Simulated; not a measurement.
**Molecular dynamics of AlNH₅ClO (part 1 of 3)**

System: AlNH₅ClO.
Method: RKS PBE-D4/6-31G*.

It belongs to a series of runs on one base structure; here: dynamics from the highest image of the converged band. Figures and captions count atoms from 1; the log counts them from 0 in places.

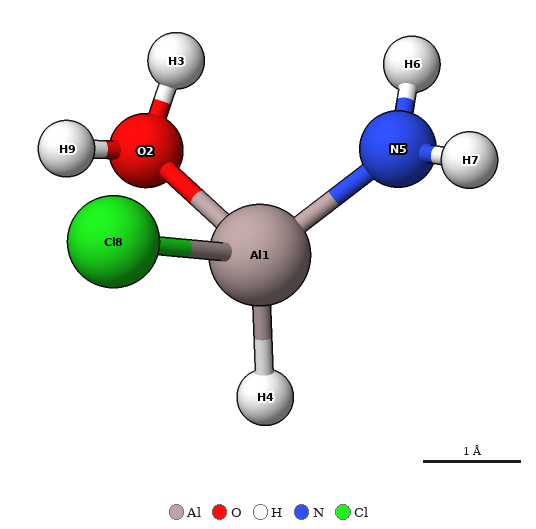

Fig. 1: The starting structure (ball-and-stick view, seen at a tilt; atoms are numbered from 1 in the order of the input). Sticks mark near contacts.

### Key numbers

```json
{"quantity": "outcome", "value": "finished"}
{"quantity": "mean temperature over the second half", "value": "332 K"}
{"quantity": "trajectory", "value": "200 steps, 100 fs"}
{"quantity": "ensemble", "value": "nve"}
{"quantity": "temperature in the input", "value": "300.0 K"}
{"quantity": "time step", "value": "0.5 fs"}
{"quantity": "potential energy (last step)", "value": "−22727.0242 eV"}
{"quantity": "mean-field energy (last step)", "value": "−22726.8586 eV"}
{"quantity": "largest force (length of the vector) (last step)", "value": "0.890 eV/Å"}
{"quantity": "hardware", "value": "1 thread of Arm Neoverse V2, 24 GiB of memory available, shared host"}
{"quantity": "wall time", "value": "7.7 min"}
{"quantity": "peak memory", "value": "0.13 GiB"}
```

### Remarks

So short a trajectory is not equilibrated.

### Input
```yaml
crystal:
  periodic: [false, false, false]
  atoms:
    - { symbol: Al, position_ang: [0.007263, 0.636851, -0.11228] }
    - { symbol: O, position_ang: [-0.095159, -0.150682, 1.753289] }
    - { symbol: H, position_ang: [-1.022865, -0.406598, 1.950432] }
    - { symbol: H, position_ang: [1.438202, 0.247291, -0.691199] }
    - { symbol: "N", position_ang: [-1.544638, -0.006712, -0.781768] }
    - { symbol: H, position_ang: [-2.217971, -0.622274, -0.328575] }
    - { symbol: H, position_ang: [-1.946523, 0.337928, -1.653299] }
    - { symbol: Cl, position_ang: [0.03126, 2.669861, 0.731617] }
    - { symbol: H, position_ang: [0.058931, 0.674234, 2.278383] }
basis:
  gaussian: { orbitals: "6-31G*" }
hamiltonian:
  xc: pbe
  dispersion: d4
md:
  timestep: 0.5
  n_steps: 200
  ensemble: nve
  temperature: 300.0
  initial_velocities: maxwell_boltzmann
  seed: 5483
```

Run as:
```bash
dft run input.yaml --threads 1 --pin off --max-ram 2048MiB --backend cpu --events-out ev --progress --plain --runs-dir out
```

### Log
```
Engine: dft, aarch64-unknown-linux-gnu
Functional definition: PBE
  parameter kappa = 0.804
  parameter beta = 0.06672455060314922
  exchange = pbe_x(kappa = kappa, mu = beta*pi^2/3)
  correlation = pbe_c(beta = beta)
978 factors; their error is unknown
mean field evaluation 1: about -22715.2213 eV, gradient 7.8e1 eV
mean field evaluation 2: about -22664.3634 eV, gradient 1.4e2 eV
mean field evaluation 4: about -22726.6378 eV, gradient 1.4e1 eV
mean field evaluation 8: about -22726.9848 eV, gradient 4.5e-2 eV
mean field evaluation 16: about -22726.9561 eV, gradient 6.3e-5 eV
mean field -22726.95608376 eV, -835.2002311939 hartree, gradient 6.3e-5 eV, S^2 0.000000; 0 other end points of the search recorded, 0 dependent functions left out
the calculation of the forces begins
reference -22726.95612783 eV, -835.2002328137 hartree; 25, 25 occupied and 53, 53 virtual orbitals, 978 factors
md step     0: t =     0.00 fs  T =   300.0 K  F+E_penalty+E_count = -22727.12378919 eV  E_kin = 0.271446 eV  conserved = -22726.85234319 eV  (25 SCF iters)
these checks for a lower state are left out or cut short: starts, cluster_reference, orbital_swaps, neighbouring_geometries, increment
978 factors; their error is unknown
mean field -22726.94908315 eV, -835.1999739265 hartree, gradient 2.5e-5 eV, S^2 0.000000; 0 other end points of the search recorded, 0 dependent functions left out
the calculation of the forces begins
reference -22726.94912719 eV, -835.1999755449 hartree; 25, 25 occupied and 53, 53 virtual orbitals, 978 factors
md step     1: t =     0.50 fs  T =   292.4 K  F+E_penalty+E_count = -22727.11678340 eV  E_kin = 0.264579 eV  conserved = -22726.85220407 eV  (29 SCF iters)
[... from here on the SCF iterations and repeated set-up lines of each step are left out, up to the last step ...]
md step     2: t =     1.00 fs  T =   272.8 K  F+E_penalty+E_count = -22727.09855443 eV  E_kin = 0.246810 eV  conserved = -22726.85174490 eV  (29 SCF iters)
md step     3: t =     1.50 fs  T =   248.8 K  F+E_penalty+E_count = -22727.07632073 eV  E_kin = 0.225159 eV  conserved = -22726.85116174 eV  (29 SCF iters)
md step     4: t =     2.00 fs  T =   230.2 K  F+E_penalty+E_count = -22727.05908145 eV  E_kin = 0.208322 eV  conserved = -22726.85075912 eV  (30 SCF iters)
md step     5: t =     2.50 fs  T =   223.5 K  F+E_penalty+E_count = -22727.05301133 eV  E_kin = 0.202252 eV  conserved = -22726.85075970 eV  (29 SCF iters)
md step     6: t =     3.00 fs  T =   228.8 K  F+E_penalty+E_count = -22727.05813919 eV  E_kin = 0.206997 eV  conserved = -22726.85114185 eV  (30 SCF iters)
md step     7: t =     3.50 fs  T =   239.8 K  F+E_penalty+E_count = -22727.06864401 eV  E_kin = 0.216980 eV  conserved = -22726.85166445 eV  (30 SCF iters)
md step     8: t =     4.00 fs  T =   248.0 K  F+E_penalty+E_count = -22727.07642496 eV  E_kin = 0.224375 eV  conserved = -22726.85204989 eV  (30 SCF iters)
md step     9: t =     4.50 fs  T =   246.7 K  F+E_penalty+E_count = -22727.07532196 eV  E_kin = 0.223175 eV  conserved = -22726.85214674 eV  (29 SCF iters)
md step    10: t =     5.00 fs  T =   233.8 K  F+E_penalty+E_count = -22727.06355048 eV  E_kin = 0.211588 eV  conserved = -22726.85196280 eV  (29 SCF iters)
md step    11: t =     5.50 fs  T =   212.3 K  F+E_penalty+E_count = -22727.04372396 eV  E_kin = 0.192117 eV  conserved = -22726.85160698 eV  (30 SCF iters)
md step    12: t =     6.00 fs  T =   187.9 K  F+E_penalty+E_count = -22727.02124792 eV  E_kin = 0.170030 eV  conserved = -22726.85121790 eV  (29 SCF iters)
md step    13: t =     6.50 fs  T =   167.1 K  F+E_penalty+E_count = -22727.00215278 eV  E_kin = 0.151233 eV  conserved = -22726.85091996 eV  (29 SCF iters)
md step    14: t =     7.00 fs  T =   155.1 K  F+E_penalty+E_count = -22726.99109580 eV  E_kin = 0.140295 eV  conserved = -22726.85080073 eV  (30 SCF iters)
md step    15: t =     7.50 fs  T =   153.7 K  F+E_penalty+E_count = -22726.98994383 eV  E_kin = 0.139048 eV  conserved = -22726.85089614 eV  (29 SCF iters)
md step    16: t =     8.00 fs  T =   161.4 K  F+E_penalty+E_count = -22726.99720044 eV  E_kin = 0.146021 eV  conserved = -22726.85117984 eV  (29 SCF iters)
md step    17: t =     8.50 fs  T =   173.4 K  F+E_penalty+E_count = -22727.00843049 eV  E_kin = 0.156864 eV  conserved = -22726.85156697 eV  (26 SCF iters)
md step    18: t =     9.00 fs  T =   183.1 K  F+E_penalty+E_count = -22727.01763072 eV  E_kin = 0.165700 eV  conserved = -22726.85193053 eV  (31 SCF iters)
md step    19: t =     9.50 fs  T =   184.7 K  F+E_penalty+E_count = -22727.01925295 eV  E_kin = 0.167118 eV  conserved = -22726.85213452 eV  (31 SCF iters)
md step    20: t =    10.00 fs  T =   174.9 K  F+E_penalty+E_count = -22727.01033161 eV  E_kin = 0.158251 eV  conserved = -22726.85208084 eV  (31 SCF iters)
md step    21: t =    10.50 fs  T =   154.9 K  F+E_penalty+E_count = -22726.99196156 eV  E_kin = 0.140200 eV  conserved = -22726.85176181 eV  (31 SCF iters)
md step    22: t =    11.00 fs  T =   130.4 K  F+E_penalty+E_count = -22726.96932341 eV  E_kin = 0.118031 eV  conserved = -22726.85129237 eV  (31 SCF iters)
md step    23: t =    11.50 fs  T =   109.3 K  F+E_penalty+E_count = -22726.94982329 eV  E_kin = 0.098940 eV  conserved = -22726.85088306 eV  (31 SCF iters)
md step    24: t =    12.00 fs  T =    98.5 K  F+E_penalty+E_count = -22726.93983768 eV  E_kin = 0.089101 eV  conserved = -22726.85073694 eV  (31 SCF iters)
md step    25: t =    12.50 fs  T =   100.2 K  F+E_penalty+E_count = -22726.94163277 eV  E_kin = 0.090707 eV  conserved = -22726.85092550 eV  (31 SCF iters)
md step    26: t =    13.00 fs  T =   111.6 K  F+E_penalty+E_count = -22726.95230010 eV  E_kin = 0.100963 eV  conserved = -22726.85133723 eV  (31 SCF iters)
md step    27: t =    13.50 fs  T =   125.6 K  F+E_penalty+E_count = -22726.96543807 eV  E_kin = 0.113686 eV  conserved = -22726.85175179 eV  (31 SCF iters)
md step    28: t =    14.00 fs  T =   135.4 K  F+E_penalty+E_count = -22726.97449093 eV  E_kin = 0.122513 eV  conserved = -22726.85197786 eV  (31 SCF iters)
md step    29: t =    14.50 fs  T =   136.8 K  F+E_penalty+E_count = -22726.97571236 eV  E_kin = 0.123767 eV  conserved = -22726.85194493 eV  (31 SCF iters)
md step    30: t =    15.00 fs  T =   130.0 K  F+E_penalty+E_count = -22726.96934432 eV  E_kin = 0.117641 eV  conserved = -22726.85170377 eV  (30 SCF iters)
md step    31: t =    15.50 fs  T =   118.9 K  F+E_penalty+E_count = -22726.95892540 eV  E_kin = 0.107553 eV  conserved = -22726.85137196 eV  (30 SCF iters)
md step    32: t =    16.00 fs  T =   108.8 K  F+E_penalty+E_count = -22726.94950159 eV  E_kin = 0.098425 eV  conserved = -22726.85107684 eV  (30 SCF iters)
md step    33: t =    16.50 fs  T =   104.7 K  F+E_penalty+E_count = -22726.94562636 eV  E_kin = 0.094710 eV  conserved = -22726.85091613 eV  (29 SCF iters, 3 dispersion substeps)
md step    34: t =    17.00 fs  T =   109.3 K  F+E_penalty+E_count = -22726.94979996 eV  E_kin = 0.098864 eV  conserved = -22726.85093552 eV  (28 SCF iters, 3 dispersion substeps)
md step    35: t =    17.50 fs  T =   122.2 K  F+E_penalty+E_count = -22726.96173014 eV  E_kin = 0.110610 eV  conserved = -22726.85112037 eV  (27 SCF iters, 3 dispersion substeps)
md step    36: t =    18.00 fs  T =   140.5 K  F+E_penalty+E_count = -22726.97855033 eV  E_kin = 0.127146 eV  conserved = -22726.85140430 eV  (30 SCF iters, 3 dispersion substeps)
md step    37: t =    18.50 fs  T =   159.3 K  F+E_penalty+E_count = -22726.99586268 eV  E_kin = 0.144170 eV  conserved = -22726.85169270 eV  (30 SCF iters, 3 dispersion substeps)
md step    38: t =    19.00 fs  T =   173.9 K  F+E_penalty+E_count = -22727.00923032 eV  E_kin = 0.157336 eV  conserved = -22726.85189449 eV  (31 SCF iters, 3 dispersion substeps)
md step    39: t =    19.50 fs  T =   180.9 K  F+E_penalty+E_count = -22727.01561417 eV  E_kin = 0.163663 eV  conserved = -22726.85195074 eV  (30 SCF iters, 3 dispersion substeps)
md step    40: t =    20.00 fs  T =   179.5 K  F+E_penalty+E_count = -22727.01430180 eV  E_kin = 0.162453 eV  conserved = -22726.85184845 eV  (30 SCF iters, 3 dispersion substeps)
md step    41: t =    20.50 fs  T =   171.8 K  F+E_penalty+E_count = -22727.00710218 eV  E_kin = 0.155485 eV  conserved = -22726.85161754 eV  (30 SCF iters, 3 dispersion substeps)
md step    42: t =    21.00 fs  T =   161.9 K  F+E_penalty+E_count = -22726.99783036 eV  E_kin = 0.146504 eV  conserved = -22726.85132610 eV  (30 SCF iters, 3 dispersion substeps)
md step    43: t =    21.50 fs  T =   154.8 K  F+E_penalty+E_count = -22726.99116185 eV  E_kin = 0.140080 eV  conserved = -22726.85108146 eV  (30 SCF iters, 3 dispersion substeps)
md step    44: t =    22.00 fs  T =   154.6 K  F+E_penalty+E_count = -22726.99090539 eV  E_kin = 0.139896 eV  conserved = -22726.85100917 eV  (30 SCF iters, 3 dispersion substeps)
md step    45: t =    22.50 fs  T =   162.4 K  F+E_penalty+E_count = -22726.99810660 eV  E_kin = 0.146930 eV  conserved = -22726.85117679 eV  (31 SCF iters, 3 dispersion substeps)
md step    46: t =    23.00 fs  T =   175.3 K  F+E_penalty+E_count = -22727.01011091 eV  E_kin = 0.158594 eV  conserved = -22726.85151653 eV  (30 SCF iters, 3 dispersion substeps)
md step    47: t =    23.50 fs  T =   187.6 K  F+E_penalty+E_count = -22727.02163651 eV  E_kin = 0.169788 eV  conserved = -22726.85184871 eV  (30 SCF iters, 3 dispersion substeps)
md step    48: t =    24.00 fs  T =   193.9 K  F+E_penalty+E_count = -22727.02747886 eV  E_kin = 0.175476 eV  conserved = -22726.85200260 eV  (29 SCF iters, 3 dispersion substeps)
md step    49: t =    24.50 fs  T =   191.4 K  F+E_penalty+E_count = -22727.02510590 eV  E_kin = 0.173187 eV  conserved = -22726.85191925 eV  (30 SCF iters, 3 dispersion substeps)
md step    50: t =    25.00 fs  T =   181.2 K  F+E_penalty+E_count = -22727.01561986 eV  E_kin = 0.163960 eV  conserved = -22726.85166018 eV  (29 SCF iters, 3 dispersion substeps)
md step    51: t =    25.50 fs  T =   167.5 K  F+E_penalty+E_count = -22727.00288503 eV  E_kin = 0.151535 eV  conserved = -22726.85135016 eV  (30 SCF iters, 3 dispersion substeps)
md step    52: t =    26.00 fs  T =   155.3 K  F+E_penalty+E_count = -22726.99163796 eV  E_kin = 0.140527 eV  conserved = -22726.85111088 eV  (30 SCF iters, 3 dispersion substeps)
md step    53: t =    26.50 fs  T =   148.7 K  F+E_penalty+E_count = -22726.98558795 eV  E_kin = 0.134570 eV  conserved = -22726.85101819 eV  (29 SCF iters, 3 dispersion substeps)
md step    54: t =    27.00 fs  T =   149.3 K  F+E_penalty+E_count = -22726.98620518 eV  E_kin = 0.135119 eV  conserved = -22726.85108583 eV  (27 SCF iters, 3 dispersion substeps)
md step    55: t =    27.50 fs  T =   156.1 K  F+E_penalty+E_count = -22726.99247524 eV  E_kin = 0.141202 eV  conserved = -22726.85127280 eV  (29 SCF iters, 3 dispersion substeps)
md step    56: t =    28.00 fs  T =   165.8 K  F+E_penalty+E_count = -22727.00151460 eV  E_kin = 0.150005 eV  conserved = -22726.85150944 eV  (31 SCF iters, 3 dispersion substeps)
md step    57: t =    28.50 fs  T =   174.5 K  F+E_penalty+E_count = -22727.00965977 eV  E_kin = 0.157933 eV  conserved = -22726.85172657 eV  (31 SCF iters, 3 dispersion substeps)
md step    58: t =    29.00 fs  T =   178.7 K  F+E_penalty+E_count = -22727.01357540 eV  E_kin = 0.161702 eV  conserved = -22726.85187318 eV  (31 SCF iters, 3 dispersion substeps)
md step    59: t =    29.50 fs  T =   175.9 K  F+E_penalty+E_count = -22727.01110986 eV  E_kin = 0.159199 eV  conserved = -22726.85191037 eV  (30 SCF iters, 3 dispersion substeps)
md step    60: t =    30.00 fs  T =   165.9 K  F+E_penalty+E_count = -22727.00194306 eV  E_kin = 0.150142 eV  conserved = -22726.85180065 eV  (30 SCF iters, 3 dispersion substeps)
md step    61: t =    30.50 fs  T =   151.0 K  F+E_penalty+E_count = -22726.98812229 eV  E_kin = 0.136591 eV  conserved = -22726.85153161 eV  (30 SCF iters, 3 dispersion substeps)
md step    62: t =    31.00 fs  T =   135.8 K  F+E_penalty+E_count = -22726.97409777 eV  E_kin = 0.122917 eV  conserved = -22726.85118048 eV  (30 SCF iters, 3 dispersion substeps)
md step    63: t =    31.50 fs  T =   126.5 K  F+E_penalty+E_count = -22726.96538055 eV  E_kin = 0.114444 eV  conserved = -22726.85093637 eV  (30 SCF iters, 3 dispersion substeps)
md step    64: t =    32.00 fs  T =   126.7 K  F+E_penalty+E_count = -22726.96566154 eV  E_kin = 0.114679 eV  conserved = -22726.85098276 eV  (31 SCF iters, 3 dispersion substeps)
md step    65: t =    32.50 fs  T =   135.7 K  F+E_penalty+E_count = -22726.97414918 eV  E_kin = 0.122828 eV  conserved = -22726.85132099 eV  (31 SCF iters, 3 dispersion substeps)
md step    66: t =    33.00 fs  T =   147.9 K  F+E_penalty+E_count = -22726.98560334 eV  E_kin = 0.133860 eV  conserved = -22726.85174358 eV  (31 SCF iters, 3 dispersion substeps)
md step    67: t =    33.50 fs  T =   156.3 K  F+E_penalty+E_count = -22726.99340794 eV  E_kin = 0.141405 eV  conserved = -22726.85200341 eV  (30 SCF iters, 3 dispersion substeps)
md step    68: t =    34.00 fs  T =   156.2 K  F+E_penalty+E_count = -22726.99329578 eV  E_kin = 0.141309 eV  conserved = -22726.85198664 eV  (30 SCF iters, 3 dispersion substeps)
md step    69: t =    34.50 fs  T =   147.5 K  F+E_penalty+E_count = -22726.98518721 eV  E_kin = 0.133445 eV  conserved = -22726.85174211 eV  (30 SCF iters, 3 dispersion substeps)
md step    70: t =    35.00 fs  T =   133.9 K  F+E_penalty+E_count = -22726.97258442 eV  E_kin = 0.121180 eV  conserved = -22726.85140415 eV  (31 SCF iters, 3 dispersion substeps)
md step    71: t =    35.50 fs  T =   121.0 K  F+E_penalty+E_count = -22726.96057434 eV  E_kin = 0.109466 eV  conserved = -22726.85110808 eV  (30 SCF iters, 3 dispersion substeps)
md step    72: t =    36.00 fs  T =   113.6 K  F+E_penalty+E_count = -22726.95371865 eV  E_kin = 0.102775 eV  conserved = -22726.85094395 eV  (28 SCF iters, 3 dispersion substeps)
md step    73: t =    36.50 fs  T =   114.6 K  F+E_penalty+E_count = -22726.95459633 eV  E_kin = 0.103652 eV  conserved = -22726.85094428 eV  (31 SCF iters, 3 dispersion substeps)
md step    74: t =    37.00 fs  T =   123.9 K  F+E_penalty+E_count = -22726.96323871 eV  E_kin = 0.112146 eV  conserved = -22726.85109318 eV  (31 SCF iters, 3 dispersion substeps)
md step    75: t =    37.50 fs  T =   139.3 K  F+E_penalty+E_count = -22726.97735531 eV  E_kin = 0.126013 eV  conserved = -22726.85134234 eV  (31 SCF iters, 3 dispersion substeps)
md step    76: t =    38.00 fs  T =   156.3 K  F+E_penalty+E_count = -22726.99309513 eV  E_kin = 0.141467 eV  conserved = -22726.85162838 eV  (31 SCF iters, 3 dispersion substeps)
md step    77: t =    38.50 fs  T =   170.4 K  F+E_penalty+E_count = -22727.00609397 eV  E_kin = 0.154219 eV  conserved = -22726.85187478 eV  (31 SCF iters, 3 dispersion substeps)
md step    78: t =    39.00 fs  T =   177.7 K  F+E_penalty+E_count = -22727.01273974 eV  E_kin = 0.160752 eV  conserved = -22726.85198769 eV  (31 SCF iters, 3 dispersion substeps)
md step    79: t =    39.50 fs  T =   176.6 K  F+E_penalty+E_count = -22727.01165380 eV  E_kin = 0.159778 eV  conserved = -22726.85187545 eV  (31 SCF iters, 3 dispersion substeps)
md step    80: t =    40.00 fs  T =   169.6 K  F+E_penalty+E_count = -22727.00500137 eV  E_kin = 0.153476 eV  conserved = -22726.85152499 eV  (31 SCF iters, 3 dispersion substeps)
md step    81: t =    40.50 fs  T =   162.9 K  F+E_penalty+E_count = -22726.99849549 eV  E_kin = 0.147410 eV  conserved = -22726.85108575 eV  (31 SCF iters, 3 dispersion substeps)
md step    82: t =    41.00 fs  T =   163.7 K  F+E_penalty+E_count = -22726.99898158 eV  E_kin = 0.148148 eV  conserved = -22726.85083327 eV  (30 SCF iters, 3 dispersion substeps)
md step    83: t =    41.50 fs  T =   176.1 K  F+E_penalty+E_count = -22727.01031074 eV  E_kin = 0.159350 eV  conserved = -22726.85096094 eV  (30 SCF iters, 3 dispersion substeps)
md step    84: t =    42.00 fs  T =   198.0 K  F+E_penalty+E_count = -22727.03052716 eV  E_kin = 0.179133 eV  conserved = -22726.85139458 eV  (31 SCF iters, 3 dispersion substeps)
md step    85: t =    42.50 fs  T =   222.3 K  F+E_penalty+E_count = -22727.05295620 eV  E_kin = 0.201100 eV  conserved = -22726.85185583 eV  (30 SCF iters, 3 dispersion substeps)
md step    86: t =    43.00 fs  T =   241.2 K  F+E_penalty+E_count = -22727.07031289 eV  E_kin = 0.218217 eV  conserved = -22726.85209622 eV  (30 SCF iters, 3 dispersion substeps)
md step    87: t =    43.50 fs  T =   250.3 K  F+E_penalty+E_count = -22727.07850824 eV  E_kin = 0.226463 eV  conserved = -22726.85204505 eV  (30 SCF iters, 3 dispersion substeps)
md step    88: t =    44.00 fs  T =   249.9 K  F+E_penalty+E_count = -22727.07790271 eV  E_kin = 0.226119 eV  conserved = -22726.85178366 eV  (30 SCF iters, 3 dispersion substeps)
md step    89: t =    44.50 fs  T =   244.0 K  F+E_penalty+E_count = -22727.07221822 eV  E_kin = 0.220771 eV  conserved = -22726.85144730 eV  (30 SCF iters, 3 dispersion substeps)
md step    90: t =    45.00 fs  T =   238.0 K  F+E_penalty+E_count = -22727.06650064 eV  E_kin = 0.215347 eV  conserved = -22726.85115409 eV  (30 SCF iters, 3 dispersion substeps)
md step    91: t =    45.50 fs  T =   236.8 K  F+E_penalty+E_count = -22727.06524525 eV  E_kin = 0.214265 eV  conserved = -22726.85098043 eV  (28 SCF iters, 3 dispersion substeps)
md step    92: t =    46.00 fs  T =   243.3 K  F+E_penalty+E_count = -22727.07113867 eV  E_kin = 0.220177 eV  conserved = -22726.85096119 eV  (30 SCF iters, 3 dispersion substeps)
md step    93: t =    46.50 fs  T =   257.9 K  F+E_penalty+E_count = -22727.08446889 eV  E_kin = 0.233373 eV  conserved = -22726.85109607 eV  (30 SCF iters, 3 dispersion substeps)
md step    94: t =    47.00 fs  T =   278.3 K  F+E_penalty+E_count = -22727.10312351 eV  E_kin = 0.251768 eV  conserved = -22726.85135520 eV  (30 SCF iters, 3 dispersion substeps)
md step    95: t =    47.50 fs  T =   300.0 K  F+E_penalty+E_count = -22727.12309373 eV  E_kin = 0.271415 eV  conserved = -22726.85167882 eV  (30 SCF iters, 3 dispersion substeps)
md step    96: t =    48.00 fs  T =   317.8 K  F+E_penalty+E_count = -22727.13947834 eV  E_kin = 0.287507 eV  conserved = -22726.85197125 eV  (30 SCF iters, 3 dispersion substeps)
md step    97: t =    48.50 fs  T =   327.1 K  F+E_penalty+E_count = -22727.14804810 eV  E_kin = 0.295946 eV  conserved = -22726.85210220 eV  (30 SCF iters, 3 dispersion substeps)
md step    98: t =    49.00 fs  T =   326.4 K  F+E_penalty+E_count = -22727.14725115 eV  E_kin = 0.295295 eV  conserved = -22726.85195570 eV  (30 SCF iters, 3 dispersion substeps)
md step    99: t =    49.50 fs  T =   318.6 K  F+E_penalty+E_count = -22727.13985311 eV  E_kin = 0.288318 eV  conserved = -22726.85153466 eV  (30 SCF iters, 3 dispersion substeps)
```
